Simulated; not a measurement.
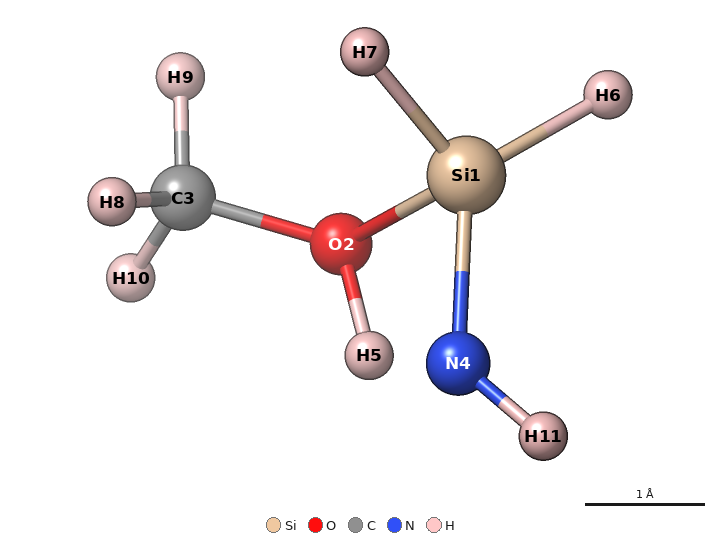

Source: calculation with the program.

Orthographic view. Depth is shown by fading: the farther an atom, the more it takes the colour of the background. Geometry: start.

Write a Z-matrix (Å, degrees) in the order of the atom numbers, with these reference atoms: 2 to 1; 3 to 2, 1; 4 to 1, 2, 3; 5 to 2, 3, 1; 6 to 1, 4, 5; 7 to 1, 6, 2; 8 to 3, 2, 5; 9 to 3, 8, 2; 10 to 3, 9, 8; 11 to 4, 5, 2.

```
Si 
O    1   1.846
C    2   1.416   1   125.5
N    1   1.658   2    83.2   3   115.0
H    2   1.157   3   120.7   1    92.1
H    1   1.497   4   125.4   5  -106.0
H    1   1.497   6   107.9   2  -109.8
H    3   1.103   2   111.5   5    46.0
H    3   1.099   8   109.1   2  -121.3
H    3   1.099   9   108.6   8   119.0
H    4   1.011   5   134.3   2  -135.7
```

Time and hardware: the PBE0-D4/def2-SVP run behind this (11 atoms in its input) took 26 s of wall time on 4 threads of AMD EPYC 9R45. The host was shared, and the program was a development build.
